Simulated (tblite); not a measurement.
**Frequency calculation of C5H9Cl3OSi**

C5H9Cl3OSi, computed with GFN2-xTB harmonic vibrations, gas phase (tblite 0.8.0).

It belongs to a series of runs on one base structure; here: H on C replaced by CCl3.

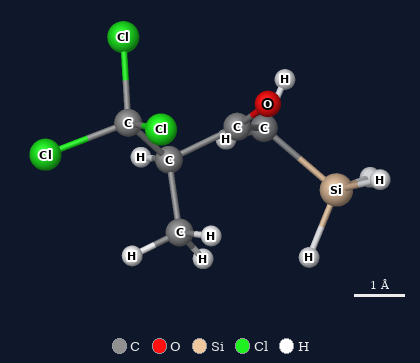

*The structure (ball-and-stick view, seen at a tilt).*

## The input
```
{"job": {"kind": "ir", "xc": "GFN2-xTB", "basis": "xTB"}, "charge": 0, "multiplicity": 1}
C     -1.239199    -0.931872     0.766127
C     -1.011292     0.140634    -0.300928
C      0.390598     0.748045    -0.102499
O      0.588085     1.648327     0.673416
C      1.480687     0.103266    -0.873280
Si     2.602941    -0.906655     0.319197
C     -2.083555     1.222974    -0.248250
Cl    -2.261306     1.948603     1.350196
Cl    -1.688535     2.506915    -1.422413
Cl    -3.660246     0.531520    -0.722526
H     -0.539178    -1.749419     0.618815
H     -1.088918    -0.514355     1.758256
H     -2.252420    -1.320097     0.696132
H     -1.075735    -0.313079    -1.294356
H      2.112150     0.887028    -1.289186
H      1.109063    -0.516625    -1.684424
H      1.898310    -2.138669     0.685477
H      2.895236    -0.099430     1.495274
H      3.813512    -1.237863    -0.432491
```

The first line tells a small driver script what to run in tblite; the rest is the geometry in Å.

Machine: 1 CPU thread, shared host.

Run as:
```bash
OMP_NUM_THREADS=1 python <driver script> task.json out
```

## Log
```
mode    cm-1     km/mol
  1     -34.1      0.34
  2      40.2      0.57
  3      67.6      1.26
  4      95.9      0.23
  5     117.4      0.27
  6     148.8      3.89
  7     170.9      1.56
  8     194.4      0.05
  9     213.4      1.31
 10     235.5      3.63
 11     246.8      3.23
 12     275.9      4.09
 13     287.7     10.12
 14     331.7      4.11
 15     405.3      1.86
 16     508.6     35.03
 17     518.1     27.30
 18     556.0      9.89
 19     596.3     16.60
 20     621.4      0.54
 21     697.3      9.08
 22     731.4     34.23
 23     748.7     22.61
 24     758.1    152.51
 25     769.9    212.15
 26     789.9    166.14
 27     797.4    262.56
 28     856.9     88.47
 29     953.1     26.80
 30    1038.7      8.66
 31    1058.9    132.14
 32    1094.7     10.38
 33    1116.6     10.04
 34    1139.9     13.57
 35    1178.5    249.43
 36    1256.7     25.59
 37    1286.0     37.47
 38    1400.0     20.08
 39    1445.6      2.78
 40    1477.8     12.19
 41    1481.3     11.08
 42    1747.8    231.46
 43    2252.6    258.69
 44    2279.3    284.52
 45    2342.5    204.75
 46    2948.8     10.41
 47    3002.2      9.03
 48    3024.1     15.14
 49    3041.8     16.05
 50    3052.9     13.72
 51    3054.0      6.50
```

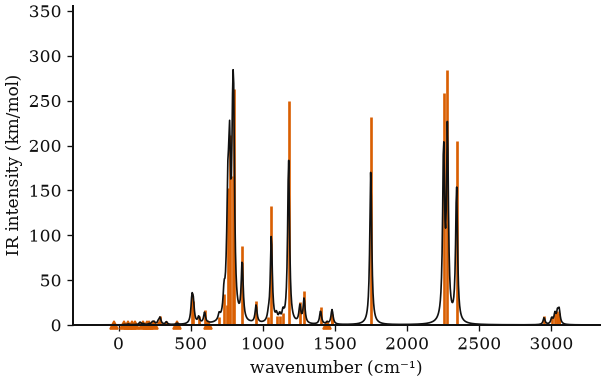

*Harmonic infrared spectrum, unscaled: sticks (degenerate modes added up, dark ones marked on the axis) with a Lorentzian envelope of 16 cm⁻¹ full width, scaled to the tallest stick; imaginary modes are drawn at negative wavenumbers.*

51 modes from 34i to 3054 cm⁻¹, 1 imaginary beyond 8i (34i cm⁻¹): not a clean minimum; so soft a mode can be a shallow saddle, an incomplete relaxation or noise of the force constants. The strongest line is at 2279 cm⁻¹ (285 km/mol).

## Summary

```csv
quantity,value
outcome,converged
total energy,−945.2544 eV
zero-point energy,77.8480 kcal/mol
wall time,5.7 s
peak memory,0.18 GiB
```

Hardware: one thread of Intel Xeon at 2.5 GHz. The machine was shared with other jobs.
